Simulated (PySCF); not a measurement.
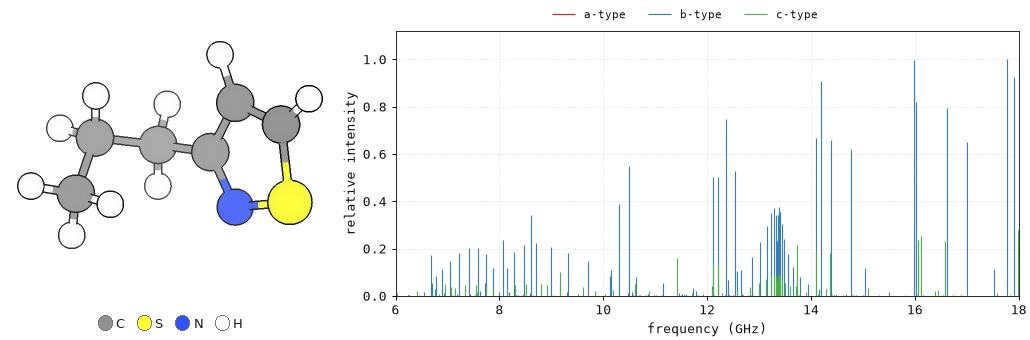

C₆H₉NS, SMILES CCCc1ccsn1. Simulated rotational absorption lines between 6 and 18 GHz at 2 K: rigid rotor with the equilibrium constants and dipole of one optimised conformer (PBE0-D3(BJ)/def2-SVP, PySCF 2.14.0), commonest isotopes; no centrifugal distortion, hyperfine structure, internal rotation or nuclear-spin weights; lines within 1 MHz of each other are summed. Lines of different type are drawn apart.

What are the rotational constants, and what kind of rotor is it?

Answer. Rotational constants A, B, C = 3.707, 1.082, 0.9900 GHz; Ray's κ = −0.93, a near-prolate asymmetric top.

Assign the strongest lines, as J(Ka,Kc).

Answer.
| GHz | upper | lower | type | relative intensity |
| --- | --- | --- | --- | --- |
| 17.78 | 8(1,8) | 7(0,7) | b | 1.00 |
| 15.99 | 7(1,7) | 6(0,6) | b | 1.00 |
| 17.91 | 5(2,4) | 4(1,3) | b | 0.92 |
| 14.19 | 6(1,6) | 5(0,5) | b | 0.91 |

Known limits of this run: coarse grid, loose stop and no frequency check, small forces are noise and the end may be a saddle.

The PBE0-D3(BJ)/def2-SVP geometry optimisation behind this (17 atoms in its input) took 3.2 min (wall time) on one thread of Intel Xeon at 2.5 GHz, with a peak memory of 0.74 GiB. The host was shared with other jobs, which can slow a run.
